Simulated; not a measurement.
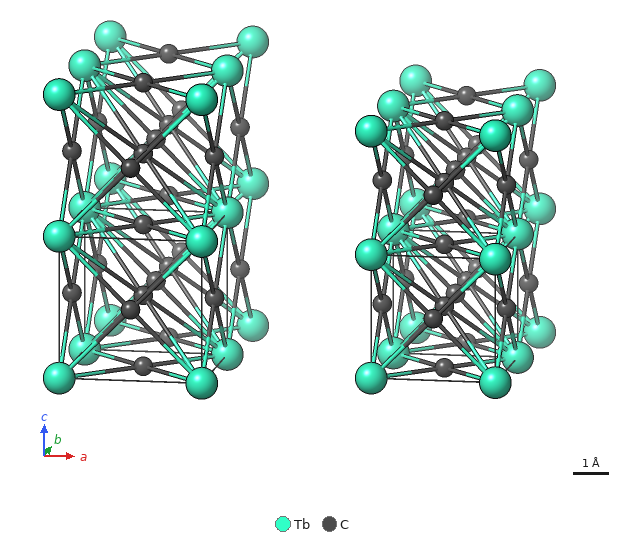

Two geometries of crystalline TbC4 (a generated structure, set up in Pm-3m) (coarse preliminary run), drawn at one scale. One is the start of a relaxation, the other its converged end. Style: ball-and-stick. Shown: the cell of the calculation, repeated 1 × 2 × 2 with one cell outlined, slightly off an axis.

The calculation used DFT PBE, scalar-relativistic, plane waves, PAW; 4f electrons in the core of a trivalent norm-conserving potential. Settings: plane-wave cutoff 690 eV; k-point mesh 4 × 4 × 4; occupations gaussian; smearing width 0.1 eV; no spin polarisation; cell and atoms relaxed; force threshold 0.04 eV/Å; at most 70 steps.

> Which of the two is the end point?

The right one is the relaxed one. The atoms keep their places relative to the cell (all moves are under 0.005 Å). The drawn cell changes as follows: a = b = c 4.165 → 3.627 Å (−12.9 %); the volume changes by −33.9 %. Among the contacts that change: C–Tb 3.607 → 3.141 Å, C–Tb 2.945 → 2.565 Å. The space group stays Pm-3m (No. 221). The energy falls by 3.017 eV per cell of the calculation in 5 accepted moves (6 points after the start). All forces vanish by symmetry, so only the cell relaxes. Pressure: −28.39 GPa at the start and −0.01 GPa at the end. At 1 point the geometry stayed and the basis and grid were re-selected for the new cell (energy shift of 0.6 meV per cell of the calculation at most each time).

Limits of the set-up: the k-point mesh is coarse for a cell with partly filled bands.

The PBE cell relaxation behind this (5 atoms in its input) needed 14 s on one thread of Arm Neoverse V1, with a peak memory of 0.32 GiB. The command was `dft run input.yaml --threads 1 --pin off --max-ram 2560MiB --backend cpu --events-out ev --progress --plain --runs-dir out`. The host was shared with other jobs. The program was a development build.
